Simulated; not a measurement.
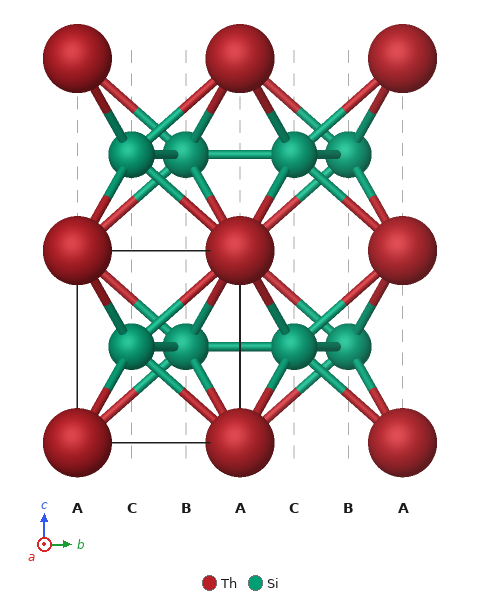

Projection along an edge of the hexagonal mesh, stacking direction c upwards. The dashed lines mark the three columns A (0, 0), B (1/3, 2/3) and C (2/3, 1/3). The sequence starts with the first layer at or above the cell's origin.

System ThSi2 (space group P6/mmm, No. 191); source of the atomic positions: the input geometry of an electronic-structure calculation (not necessarily at equilibrium).

Question: Give the sequence of layers in one repeat, with element and column.

Answer: Th(A) – Si(B)+Si(C) (two layers in 4.20 Å).

The run behind this (3 atoms in its input) took 24 s on one thread (processor not recorded). The program was a development build.
